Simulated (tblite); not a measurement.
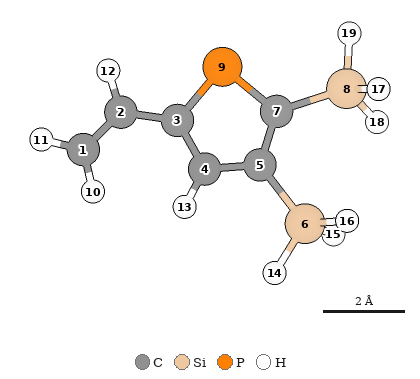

*The structure (ball-and-stick view, seen on its broad side; atoms are numbered from 1 in the order of the input).*

Bond lengths as drawn: C–C 1.34 to 1.43 Å, C–H 1.08 to 1.09 Å, C–P 1.75 to 1.77 Å, C–Si 1.85 Å and H–Si 1.47 to 1.48 Å.

Frequency calculation, with input and output: C₆H₁₀PSi₂ (charge −1)

The run: frequency calculation of C₆H₁₀PSi₂, charge −1, SMILES C=Cc1cc([SiH3])c([SiH3])[p-]1. Method and program: GFN2-xTB harmonic vibrations, gas phase (tblite 0.8.0).

Log:
```
mode    cm-1     km/mol
  1      43.2      0.08
  2      62.7      0.05
  3      82.1      0.33
  4     126.3      0.77
  5     133.8      0.49
  6     139.1      0.45
  7     139.9      0.21
  8     251.6      0.28
  9     265.1      1.32
 10     354.7      1.10
 11     410.6      0.86
 12     411.7      2.14
 13     461.5      6.57
 14     497.5      4.04
 15     523.5     75.99
 16     536.2     20.37
 17     549.0    127.56
 18     563.1     32.72
 19     619.8     34.04
 20     651.1      0.59
 21     759.9      9.69
 22     776.3      0.39
 23     792.0     16.87
 24     797.2    455.42
 25     811.9     45.67
 26     819.3    185.23
 27     826.8    293.79
 28     834.0    304.28
 29     846.1    656.70
 30     905.7    144.23
 31     996.0      5.57
 32    1035.4     11.12
 33    1072.2     70.84
 34    1122.9     31.64
 35    1181.4     26.64
 36    1306.9      0.29
 37    1325.4     35.21
 38    1377.9     13.04
 39    1428.6     20.36
 40    1453.9    186.18
 41    1639.1    180.47
 42    2066.2    228.56
 43    2091.5    339.31
 44    2105.2    729.30
 45    2115.8    647.25
 46    2135.4    361.70
 47    2166.8    305.45
 48    2991.3     48.67
 49    3029.1     90.32
 50    3059.2    145.63
 51    3097.4     78.58
```

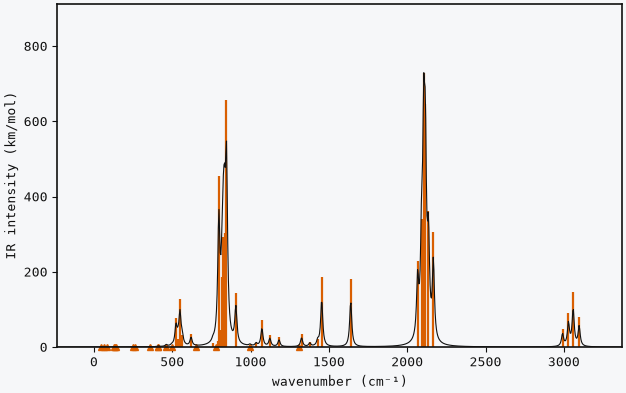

*Harmonic infrared spectrum, unscaled: sticks (degenerate modes added up, dark ones marked on the axis) with a Lorentzian envelope of 16 cm⁻¹ full width, scaled to the tallest stick.*

51 modes from 43 to 3097 cm⁻¹, none imaginary. The strongest line is at 2105 cm⁻¹ (729 km/mol).

The run was set up as follows.

The input:
```
{"job": {"kind": "ir", "xc": "GFN2-xTB", "basis": "xTB"}, "charge": -1, "multiplicity": 1}
C      3.809616    -0.011113    -0.431626
C      2.810838     0.843551    -0.672161
C      1.414376     0.631814    -0.423306
C      0.819451    -0.513964     0.100757
C     -0.566587    -0.433201     0.236719
Si    -1.589480    -1.817038     0.917545
C     -1.071393     0.815978    -0.192705
Si    -2.852965     1.319286    -0.198359
P      0.202552     1.873906    -0.767198
H      3.641130    -0.986683    -0.005838
H      4.837005     0.235728    -0.655274
H      3.053012     1.812439    -1.101967
H      1.381577    -1.395712     0.377024
H     -0.748924    -2.996021     1.206428
H     -2.274186    -1.506505     2.190682
H     -2.649053    -2.294841     0.005607
H     -3.656467     0.684116    -1.268773
H     -3.552797     0.977615     1.057835
H     -3.017510     2.769896    -0.382851
```

The first line tells a small driver script what to run in tblite; the rest is the geometry in Å.

Launched with:
```bash
OMP_NUM_THREADS=1 python <driver script> task.json out
```

Key numbers:

- outcome: converged
- total energy: −655.4151 eV
- zero-point energy: 76.8960 kcal/mol
- hardware: 1 CPU thread, shared host
- wall time: 0.9 s
- peak memory: 0.18 GiB

Hardware used: one thread of Arm Neoverse V2. The machine was shared with other jobs.
